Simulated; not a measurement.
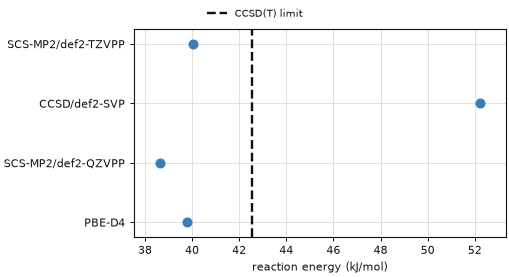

Electronic reaction energy of C₂H₆BFO₂ (CB(O)OCF) + CH₆S₂Si (C[SiH2]SS) → C₂H₈S₂Si (C[SiH2]SSC) + CH₄BFO₂ (OBOCF) (SMILES in brackets) at several levels (functionals in def2-TZVPP unless a basis is named), isolated molecules at PBE0-D4 triple-zeta geometries, minima by their frequencies, no zero-point or thermal terms. The line is frozen-core CCSD(T) at the basis limit (MP2 extrapolated from triple and quadruple zeta, plus CCSD(T) less MP2 in a smaller set). The distance of SCS-MP2/def2-TZVPP, CCSD/def2-SVP and SCS-MP2/def2-QZVPP to the limit includes basis error.

> What range do the values span, the line included?

From 38.6 kJ/mol (SCS-MP2/def2-QZVPP) to 52.2 kJ/mol (CCSD/def2-SVP).

> Which level comes closest to the line (CCSD(T) limit), and which misses most?

Closest SCS-MP2/def2-TZVPP (40.0 kJ/mol), against 42.5 kJ/mol; farthest CCSD/def2-SVP (52.2 kJ/mol).

Caveats: one conformer of each flexible molecule.
